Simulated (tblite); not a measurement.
**Geometry relaxation, with input and output: CH5FOSi (part 1 of 2)**

System: CH5FOSi.
Method: GFN2-xTB geometry optimisation, gas phase (tblite 0.8.0).

It belongs to a series of runs on one base structure; here: H on Si replaced by OCH3.

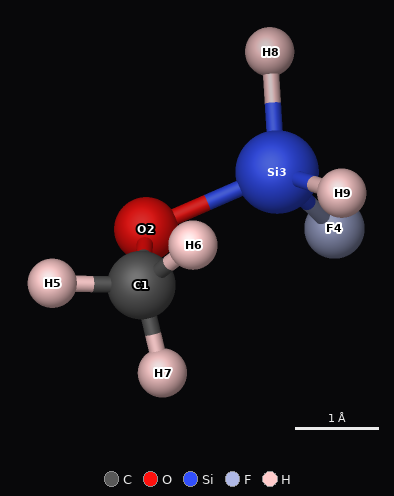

The input geometry (ball-and-stick view, seen at a tilt; atoms are numbered from 1 in the order of the input). Bond lengths as drawn: C–H 1.11 to 1.12 Å, C–O 1.40 Å, F–Si 1.69 Å, H–Si 1.47 to 1.48 Å and O–Si 1.74 Å.

Input file
```
{"job": {"kind": "relax", "xc": "GFN2-xTB", "basis": "xTB"}, "charge": 0, "multiplicity": 1}
C     -1.264800     0.009400    -0.245400
O     -0.100300     0.466500    -0.873600
Si     1.218900     0.057000     0.190500
F      2.208000    -0.969600    -0.714900
H     -2.076900     0.694100    -0.613700
H     -1.183200     0.052100     0.864300
H     -1.534500    -1.003100    -0.606000
H      1.995300     1.271700     0.537300
H      0.751100    -0.572100     1.436400
```

The first line tells a small driver script what to run in tblite; the rest is the geometry in Å.

Hardware: 1 CPU thread, shared host.

Launch command:
```bash
OMP_NUM_THREADS=1 python <driver script> task.json out
```

What the program printed
```
step      E/eV     max force
  0    -416.37155    3.581
  1    -416.68476    2.208
  2    -416.83063    1.539
  3    -416.87287    0.708
  4    -416.91356    0.555
  5    -416.93363    0.548
  6    -416.98387    0.907
  7    -417.01998    0.723
  8    -417.04114    0.417
  9    -417.05476    0.347
 10    -417.06983    0.437
 11    -417.08437    0.480
 12    -417.09999    0.364
 13    -417.11037    0.278
 14    -417.11534    0.248
 15    -417.12034    0.281
 16    -417.12565    0.193
 17    -417.12852    0.144
 18    -417.13025    0.117
 19    -417.13189    0.166
 20    -417.13382    0.175
 21    -417.13575    0.120
 22    -417.13710    0.095
 23    -417.13795    0.089
 24    -417.13873    0.079
 25    -417.13939    0.072
 26    -417.13969    0.037
 27    -417.13979    0.024
 28    -417.13986    0.025
 29    -417.13996    0.027
 30    -417.14007    0.033
 31    -417.14018    0.039
 32    -417.14028    0.042
 33    -417.14042    0.041
 34    -417.14066    0.054
 35    -417.14101    0.059
 36    -417.14145    0.074
 37    -417.14205    0.098
 38    -417.14327    0.134
 39    -417.14468    0.274
 40    -417.14760    0.187
 41    -417.15249    0.191
 42    -417.15273    0.344
 43    -417.15793    0.248
 44    -417.16090    0.121
 45    -417.16254    0.123
 46    -417.16435    0.135
 47    -417.16756    0.165
 48    -417.17435    0.154
 49    -417.17798    0.115
 50    -417.17951    0.121
 51    -417.18010    0.086
 52    -417.18047    0.041
 53    -417.18067    0.032
 54    -417.18086    0.034
 55    -417.18096    0.029
 56    -417.18107    0.024
 57    -417.18114    0.029
 58    -417.18121    0.029
 59    -417.18127    0.024
 60    -417.18131    0.019
 61    -417.18134    0.012
 62    -417.18135    0.011
 63    -417.18136    0.010
 64    -417.18137    0.014
 65    -417.18139    0.019
 66    -417.18142    0.023
 67    -417.18148    0.032
 68    -417.18155    0.037
 69    -417.18162    0.034
 70    -417.18172    0.038
 71    -417.18186    0.038
 72    -417.18206    0.038
 73    -417.18227    0.037
 74    -417.18246    0.035
 75    -417.18262    0.034
 76    -417.18283    0.034
 77    -417.18309    0.030
 78    -417.18322    0.027
 79    -417.18318    0.034
 80    -417.18327    0.007
```

Trajectory as extended XYZ (Å, eV, eV/Å), 51 of the 81 frames kept, from step=0 to step=80
```
9
Properties=species:S:1:pos:R:3:forces:R:3 step=0 energy=-416.37155
C    -1.2648    0.0094   -0.2454   -1.7020   0.6500  -0.6330
O    -0.1003    0.4665   -0.8736    2.3240  -1.1790   2.4560
Si    1.2189    0.0570    0.1905    0.5230   0.2840  -2.1740
F     2.2080   -0.9696   -0.7149   -1.1790   1.1640   1.1750
H    -2.0769    0.6941   -0.6137    0.4300  -0.4960   0.5590
H    -1.1832    0.0521    0.8643   -0.6100  -0.0960  -0.8940
H    -1.5345   -1.0031   -0.6060    0.2280   0.3310   0.3940
H     1.9953    1.2717    0.5373   -0.2940  -0.4910  -0.3890
H     0.7511   -0.5721    1.4364    0.2800  -0.1670  -0.4940
9
Properties=species:S:1:pos:R:3:forces:R:3 step=2 energy=-416.83063
C    -1.2998    0.0245   -0.2603    0.5470  -0.1360  -0.0220
O    -0.0299    0.4182   -0.7795   -0.9670  -0.2330   0.0670
Si    1.2365    0.0686    0.1292    0.4700   0.2500   1.4440
F     2.1672   -0.9289   -0.6745    0.3080  -0.2930  -0.2330
H    -2.0715    0.6884   -0.6006   -0.1850   0.4180  -0.2140
H    -1.2132    0.0483    0.8265   -0.6010  -0.0570  -0.0790
H    -1.5273   -0.9902   -0.5922   -0.0100   0.0340   0.0230
H     1.9846    1.2527    0.5194    0.0250  -0.0170  -0.3110
H     0.7669   -0.5757    1.4069    0.4120   0.0340  -0.6750
9
Properties=species:S:1:pos:R:3:forces:R:3 step=3 energy=-416.87287
C    -1.2958    0.0238   -0.2615    0.1110  -0.0480  -0.0050
O    -0.0386    0.4140   -0.7758   -0.2020  -0.2160   0.2450
Si    1.2430    0.0720    0.1439    0.1290   0.0510   0.6940
F     2.1695   -0.9311   -0.6758    0.1440  -0.0980  -0.0690
H    -2.0730    0.6927   -0.6024   -0.0500   0.2730  -0.1570
H    -1.2212    0.0475    0.8245   -0.5780  -0.0590   0.0010
H    -1.5271   -0.9894   -0.5915   -0.0420  -0.0190   0.0000
H     1.9845    1.2520    0.5152    0.1360   0.1640  -0.2450
H     0.7722   -0.5755    1.3982    0.3520  -0.0490  -0.4640
9
Properties=species:S:1:pos:R:3:forces:R:3 step=5 energy=-416.93363
C    -1.2990    0.0242   -0.2652   -0.3440   0.0130   0.0780
O    -0.0390    0.3908   -0.7416    0.2940   0.0490   0.0740
Si    1.2599    0.0780    0.1757    0.0280  -0.0550  -0.4030
F     2.1714   -0.9292   -0.6718    0.0670   0.0540   0.0520
H    -2.0735    0.7096   -0.6110    0.1730   0.0500  -0.1610
H    -1.2689    0.0425    0.8186   -0.4470  -0.0360   0.2320
H    -1.5292   -0.9883   -0.5892   -0.1510  -0.0840  -0.1040
H     1.9930    1.2615    0.4941    0.2770   0.4030  -0.1350
H     0.7990   -0.5831    1.3652    0.1040  -0.3930   0.3670
9
Properties=species:S:1:pos:R:3:forces:R:3 step=6 energy=-416.98387
C    -1.3148    0.0238   -0.2644   -0.1930   0.0150   0.1210
O    -0.0317    0.3708   -0.7068   -0.0090   0.1460   0.0440
Si    1.2804    0.0818    0.1936    0.1110   0.2170  -0.6120
F     2.1781   -0.9265   -0.6668    0.1300   0.0490   0.0150
H    -2.0671    0.7307   -0.6284    0.2580  -0.1030  -0.1710
H    -1.3383    0.0359    0.8240   -0.2350   0.0000   0.1240
H    -1.5387   -0.9914   -0.5922   -0.1980   0.0350  -0.1380
H     2.0147    1.2902    0.4664    0.1140   0.1430  -0.1380
H     0.8309   -0.6093    1.3494    0.0210  -0.5030   0.7540
9
Properties=species:S:1:pos:R:3:forces:R:3 step=8 energy=-417.04114
C    -1.3411    0.0224   -0.2558    0.0290  -0.0250   0.0630
O    -0.0312    0.3508   -0.6564   -0.2540   0.1720   0.1370
Si    1.3117    0.0953    0.2044   -0.1070   0.0050  -0.0460
F     2.1975   -0.9220   -0.6620    0.1290   0.1150  -0.0200
H    -2.0456    0.7558   -0.6630    0.1910  -0.2030  -0.1210
H    -1.4478    0.0268    0.8353    0.0770   0.0440  -0.1050
H    -1.5628   -0.9918   -0.6037   -0.1820   0.2000  -0.1020
H     2.0499    1.3355    0.4191   -0.1270  -0.2360  -0.1350
H     0.8829   -0.6669    1.3570    0.2450  -0.0730   0.3290
9
Properties=species:S:1:pos:R:3:forces:R:3 step=10 energy=-417.06983
C    -1.3531    0.0200   -0.2478    0.0330   0.0040  -0.0800
O    -0.0446    0.3565   -0.6261    0.0390   0.0830   0.1510
Si    1.3146    0.0967    0.2061   -0.1420  -0.2660   0.3160
F     2.2157   -0.9110   -0.6616    0.0270   0.1490  -0.0130
H    -2.0234    0.7533   -0.6881   -0.1100   0.0160  -0.0980
H    -1.4906    0.0260    0.8362    0.0980   0.0310  -0.0230
H    -1.5875   -0.9797   -0.6173   -0.0940   0.0230  -0.0620
H     2.0577    1.3409    0.3887   -0.1770  -0.2610  -0.1050
H     0.9248   -0.6967    1.3846    0.3270   0.2220  -0.0870
9
Properties=species:S:1:pos:R:3:forces:R:3 step=11 energy=-417.08437
C    -1.3591    0.0191   -0.2454   -0.0170   0.0480  -0.1170
O    -0.0512    0.3621   -0.6043    0.1610   0.0190   0.1090
Si    1.3129    0.0918    0.2123   -0.0780  -0.3060   0.3610
F     2.2262   -0.9002   -0.6613   -0.0120   0.1120  -0.0280
H    -2.0131    0.7509   -0.7044   -0.2370   0.1300  -0.0690
H    -1.5106    0.0266    0.8352    0.0650   0.0200   0.0050
H    -1.6040   -0.9715   -0.6265   -0.0170  -0.0880  -0.0420
H     2.0562    1.3352    0.3689   -0.1590  -0.1910  -0.0650
H     0.9563   -0.7082    1.4002    0.2930   0.2560  -0.1540
9
Properties=species:S:1:pos:R:3:forces:R:3 step=13 energy=-417.11037
C    -1.3750    0.0218   -0.2477   -0.0840   0.0840  -0.1040
O    -0.0560    0.3679   -0.5491    0.0750  -0.0920   0.0020
Si    1.3136    0.0724    0.2401    0.0620  -0.1070   0.0550
F     2.2455   -0.8737   -0.6611   -0.0280  -0.0480  -0.0850
H    -2.0050    0.7559   -0.7399   -0.2220   0.1620   0.0440
H    -1.5558    0.0281    0.8300   -0.0160   0.0250  -0.0700
H    -1.6355   -0.9600   -0.6459    0.1440  -0.1070   0.0040
H     2.0464    1.3169    0.3239   -0.0660   0.0260   0.0490
H     1.0354   -0.7233    1.4246    0.1350   0.0550   0.1050
9
Properties=species:S:1:pos:R:3:forces:R:3 step=14 energy=-417.11534
C    -1.3801    0.0244   -0.2511   -0.0590   0.0510  -0.0680
O    -0.0548    0.3656   -0.5358   -0.0170  -0.0880  -0.0270
Si    1.3161    0.0662    0.2483    0.0600  -0.0050  -0.0850
F     2.2483   -0.8689   -0.6626   -0.0200  -0.0870  -0.0970
H    -2.0090    0.7614   -0.7462   -0.1360   0.1010   0.0670
H    -1.5668    0.0288    0.8266   -0.0330   0.0340  -0.0960
H    -1.6385   -0.9600   -0.6495    0.1500  -0.0390   0.0070
H     2.0427    1.3133    0.3150   -0.0400   0.0680   0.0720
H     1.0557   -0.7248    1.4300    0.0960  -0.0350   0.2260
9
Properties=species:S:1:pos:R:3:forces:R:3 step=16 energy=-417.12565
C    -1.3923    0.0317   -0.2615    0.0270  -0.0340   0.0160
O    -0.0546    0.3567   -0.5142   -0.0950  -0.0300  -0.0600
Si    1.3224    0.0530    0.2586   -0.0030   0.0670  -0.1400
F     2.2520   -0.8661   -0.6723   -0.0540  -0.0970  -0.0630
H    -2.0246    0.7769   -0.7532    0.0760  -0.0660   0.0650
H    -1.5883    0.0329    0.8142   -0.0700   0.0370  -0.0600
H    -1.6343   -0.9614   -0.6561    0.0650   0.0970  -0.0200
H     2.0324    1.3107    0.3042   -0.0190   0.0700   0.0880
H     1.1010   -0.7284    1.4552    0.0720  -0.0430   0.1740
9
Properties=species:S:1:pos:R:3:forces:R:3 step=18 energy=-417.13025
C    -1.3959    0.0336   -0.2655    0.0490  -0.0250   0.0390
O    -0.0574    0.3526   -0.5122    0.0230   0.0030  -0.0260
Si    1.3233    0.0481    0.2566   -0.0190   0.0090   0.0050
F     2.2495   -0.8712   -0.6809   -0.1040  -0.0470  -0.0100
H    -2.0294    0.7804   -0.7517    0.0930  -0.0660   0.0020
H    -1.5974    0.0369    0.8070   -0.0640   0.0110   0.0250
H    -1.6278   -0.9588   -0.6602   -0.0210   0.0400  -0.0470
H     2.0260    1.3132    0.3072   -0.0350   0.0070   0.0660
H     1.1227   -0.7288    1.4744    0.0790   0.0680  -0.0530
9
Properties=species:S:1:pos:R:3:forces:R:3 step=19 energy=-417.13189
C    -1.3954    0.0331   -0.2652    0.0380  -0.0080   0.0310
O    -0.0581    0.3514   -0.5129    0.0610   0.0080   0.0040
Si    1.3232    0.0478    0.2551   -0.0060  -0.0130   0.0570
F     2.2456   -0.8747   -0.6838   -0.1100  -0.0260   0.0020
H    -2.0273    0.7791   -0.7509    0.0570  -0.0230  -0.0330
H    -1.6028    0.0384    0.8058   -0.0360  -0.0060   0.0460
H    -1.6263   -0.9565   -0.6628   -0.0400  -0.0140  -0.0460
H     2.0237    1.3151    0.3103   -0.0390  -0.0150   0.0520
H     1.1310   -0.7277    1.4793    0.0740   0.0970  -0.1120
9
Properties=species:S:1:pos:R:3:forces:R:3 step=21 energy=-417.13575
C    -1.3949    0.0320   -0.2635   -0.0200   0.0060  -0.0100
O    -0.0572    0.3465   -0.5054    0.0380   0.0110   0.0660
Si    1.3258    0.0465    0.2571    0.0190  -0.0150   0.0690
F     2.2308   -0.8828   -0.6911   -0.0780  -0.0090  -0.0040
H    -2.0183    0.7776   -0.7552   -0.0020   0.0650  -0.0820
H    -1.6262    0.0413    0.8033    0.0590  -0.0420   0.0290
H    -1.6273   -0.9510   -0.6733   -0.0410  -0.0800  -0.0050
H     2.0153    1.3189    0.3157   -0.0090  -0.0080   0.0270
H     1.1655   -0.7230    1.4872    0.0330   0.0720  -0.0900
9
Properties=species:S:1:pos:R:3:forces:R:3 step=22 energy=-417.13710
C    -1.3959    0.0320   -0.2636   -0.0410   0.0010  -0.0270
O    -0.0563    0.3441   -0.4975   -0.0120   0.0120   0.0710
Si    1.3282    0.0454    0.2605    0.0150   0.0080   0.0180
F     2.2236   -0.8854   -0.6941   -0.0510  -0.0170  -0.0170
H    -2.0147    0.7791   -0.7601    0.0070   0.0610  -0.0710
H    -1.6372    0.0415    0.8020    0.0820  -0.0470   0.0010
H    -1.6295   -0.9499   -0.6782   -0.0260  -0.0600   0.0190
H     2.0112    1.3196    0.3165    0.0160   0.0190   0.0210
H     1.1842   -0.7204    1.4894    0.0100   0.0240  -0.0160
9
Properties=species:S:1:pos:R:3:forces:R:3 step=24 energy=-417.13873
C    -1.4001    0.0321   -0.2658   -0.0270  -0.0100  -0.0240
O    -0.0569    0.3417   -0.4826   -0.0520   0.0150   0.0320
Si    1.3316    0.0440    0.2656   -0.0020   0.0370  -0.0440
F     2.2130   -0.8887   -0.6990   -0.0230  -0.0230  -0.0260
H    -2.0101    0.7843   -0.7701    0.0320   0.0040  -0.0190
H    -1.6468    0.0394    0.7993    0.0490  -0.0340  -0.0310
H    -1.6336   -0.9509   -0.6831   -0.0040   0.0030   0.0310
H     2.0070    1.3210    0.3171    0.0400   0.0410   0.0110
H     1.2094   -0.7170    1.4936   -0.0110  -0.0340   0.0700
9
Properties=species:S:1:pos:R:3:forces:R:3 step=26 energy=-417.13969
C    -1.4027    0.0312   -0.2678    0.0100  -0.0030  -0.0030
O    -0.0591    0.3422   -0.4756    0.0000   0.0180  -0.0070
Si    1.3327    0.0458    0.2656   -0.0010   0.0130  -0.0030
F     2.2035   -0.8932   -0.7034   -0.0200   0.0010  -0.0140
H    -2.0054    0.7869   -0.7761    0.0040  -0.0220   0.0100
H    -1.6459    0.0357    0.7973   -0.0100  -0.0130  -0.0180
H    -1.6357   -0.9526   -0.6836    0.0030   0.0140   0.0090
H     2.0074    1.3248    0.3211    0.0250   0.0060  -0.0080
H     1.2190   -0.7148    1.4974   -0.0110  -0.0140   0.0330
9
Properties=species:S:1:pos:R:3:forces:R:3 step=27 energy=-417.13979
C    -1.4023    0.0309   -0.2678    0.0140   0.0010  -0.0010
O    -0.0593    0.3430   -0.4767    0.0130   0.0160  -0.0060
Si    1.3324    0.0467    0.2649    0.0030   0.0020   0.0160
F     2.2021   -0.8940   -0.7038   -0.0210   0.0070  -0.0090
H    -2.0048    0.7863   -0.7757   -0.0090  -0.0140   0.0060
H    -1.6444    0.0350    0.7972   -0.0140  -0.0090  -0.0080
H    -1.6355   -0.9527   -0.6829    0.0040   0.0030   0.0010
H     2.0085    1.3256    0.3221    0.0170  -0.0070  -0.0110
H     1.2169   -0.7147    1.4976   -0.0070   0.0000   0.0120
9
Properties=species:S:1:pos:R:3:forces:R:3 step=29 energy=-417.13996
C    -1.4007    0.0306   -0.2680    0.0090   0.0030   0.0010
O    -0.0586    0.3452   -0.4789    0.0130   0.0100   0.0080
Si    1.3321    0.0480    0.2649    0.0020  -0.0080   0.0260
F     2.1990   -0.8944   -0.7049   -0.0180   0.0100  -0.0010
H    -2.0051    0.7844   -0.7745   -0.0200   0.0030  -0.0050
H    -1.6428    0.0334    0.7967   -0.0060  -0.0030   0.0100
H    -1.6345   -0.9528   -0.6818    0.0130  -0.0130  -0.0120
H     2.0112    1.3259    0.3228    0.0090  -0.0190  -0.0110
H     1.2128   -0.7143    1.4985   -0.0020   0.0170  -0.0140
9
Properties=species:S:1:pos:R:3:forces:R:3 step=30 energy=-417.14007
C    -1.3996    0.0306   -0.2684   -0.0010   0.0010   0.0030
O    -0.0578    0.3471   -0.4790    0.0020   0.0060   0.0160
Si    1.3322    0.0485    0.2661   -0.0020  -0.0090   0.0160
F     2.1957   -0.8944   -0.7063   -0.0110   0.0060   0.0020
H    -2.0057    0.7833   -0.7744   -0.0160   0.0080  -0.0080
H    -1.6428    0.0320    0.7959   -0.0010   0.0030   0.0160
H    -1.6337   -0.9530   -0.6817    0.0220  -0.0150  -0.0200
H     2.0132    1.3255    0.3226    0.0080  -0.0190  -0.0090
H     1.2121   -0.7137    1.4998   -0.0010   0.0190  -0.0180
9
Properties=species:S:1:pos:R:3:forces:R:3 step=32 energy=-417.14028
C    -1.3988    0.0307   -0.2694   -0.0190  -0.0050   0.0090
O    -0.0570    0.3503   -0.4755   -0.0240   0.0060   0.0210
Si    1.3325    0.0487    0.2693   -0.0100   0.0020  -0.0180
F     2.1888   -0.8939   -0.7091    0.0050  -0.0090   0.0040
H    -2.0071    0.7823   -0.7758    0.0040  -0.0010  -0.0010
H    -1.6447    0.0298    0.7946    0.0000   0.0080   0.0110
H    -1.6315   -0.9536   -0.6832    0.0360  -0.0010  -0.0210
H     2.0166    1.3235    0.3209    0.0120  -0.0070  -0.0030
H     1.2148   -0.7118    1.5030   -0.0040   0.0070  -0.0030
9
Properties=species:S:1:pos:R:3:forces:R:3 step=34 energy=-417.14066
C    -1.3997    0.0303   -0.2699   -0.0210  -0.0080   0.0090
O    -0.0579    0.3567   -0.4663   -0.0370   0.0250   0.0160
Si    1.3323    0.0493    0.2735   -0.0070   0.0150  -0.0510
F     2.1780   -0.8939   -0.7131    0.0220  -0.0330   0.0040
H    -2.0090    0.7806   -0.7788    0.0210  -0.0200   0.0150
H    -1.6498    0.0267    0.7937   -0.0120   0.0000  -0.0120
H    -1.6239   -0.9547   -0.6886    0.0320   0.0210  -0.0020
H     2.0241    1.3194    0.3166    0.0090   0.0100   0.0040
H     1.2195   -0.7085    1.5076   -0.0070  -0.0110   0.0180
9
Properties=species:S:1:pos:R:3:forces:R:3 step=35 energy=-417.14101
C    -1.4005    0.0296   -0.2696   -0.0100  -0.0050   0.0040
O    -0.0597    0.3638   -0.4581   -0.0310   0.0460   0.0140
Si    1.3318    0.0506    0.2760    0.0020   0.0140  -0.0570
F     2.1682   -0.8948   -0.7164    0.0300  -0.0470   0.0060
H    -2.0105    0.7781   -0.7807    0.0200  -0.0260   0.0220
H    -1.6545    0.0237    0.7934   -0.0210  -0.0120  -0.0280
H    -1.6151   -0.9556   -0.6936    0.0190   0.0280   0.0160
H     2.0327    1.3159    0.3127   -0.0010   0.0150   0.0060
H     1.2212   -0.7054    1.5112   -0.0070  -0.0140   0.0180
9
Properties=species:S:1:pos:R:3:forces:R:3 step=37 energy=-417.14205
C    -1.4021    0.0269   -0.2678    0.0360   0.0140  -0.0150
O    -0.0657    0.3890   -0.4357    0.0130   0.0950   0.0210
Si    1.3305    0.0560    0.2791    0.0280  -0.0160  -0.0260
F     2.1415   -0.9009   -0.7245    0.0340  -0.0630   0.0190
H    -2.0144    0.7687   -0.7836   -0.0220  -0.0110   0.0130
H    -1.6682    0.0134    0.7921   -0.0350  -0.0450  -0.0410
H    -1.5873   -0.9573   -0.7064   -0.0170   0.0120   0.0510
H     2.0589    1.3068    0.3023   -0.0420   0.0060   0.0040
H     1.2203   -0.6967    1.5192    0.0050   0.0070  -0.0250
9
Properties=species:S:1:pos:R:3:forces:R:3 step=38 energy=-417.14327
C    -1.4029    0.0243   -0.2662    0.0870   0.0330  -0.0320
O    -0.0722    0.4199   -0.4098    0.0450   0.1200   0.0400
Si    1.3300    0.0617    0.2810    0.0440  -0.0470   0.0050
F     2.1131   -0.9102   -0.7326    0.0220  -0.0630   0.0420
H    -2.0188    0.7579   -0.7864   -0.0650   0.0110  -0.0080
H    -1.6848    0.0006    0.7892   -0.0330  -0.0740  -0.0440
H    -1.5570   -0.9585   -0.7190   -0.0330   0.0020   0.0770
H     2.0863    1.2972    0.2914   -0.0860  -0.0100  -0.0040
H     1.2197   -0.6869    1.5272    0.0180   0.0280  -0.0770
9
Properties=species:S:1:pos:R:3:forces:R:3 step=40 energy=-417.14760
C    -1.3999    0.0200   -0.2640    0.1580   0.0900  -0.0420
O    -0.0852    0.4853   -0.3597    0.1180   0.1130   0.0520
Si    1.3294    0.0719    0.2775    0.0000  -0.0990   0.1040
F     2.0605   -0.9343   -0.7439   -0.0070  -0.0540   0.0540
H    -2.0285    0.7350   -0.7884   -0.1340   0.0620  -0.0750
H    -1.7119   -0.0266    0.7804   -0.0230  -0.1180   0.0070
H    -1.4967   -0.9585   -0.7377   -0.0290  -0.0370   0.0820
H     2.1317    1.2770    0.2749   -0.1240   0.0040  -0.0380
H     1.2142   -0.6638    1.5358    0.0430   0.0390  -0.1450
```

The GFN2-xTB geometry optimisation behind this (9 atoms in its input) took 0.27 s of wall time on one thread of Arm Neoverse V1, with a peak memory of 0.18 GiB. The machine was shared with other jobs.
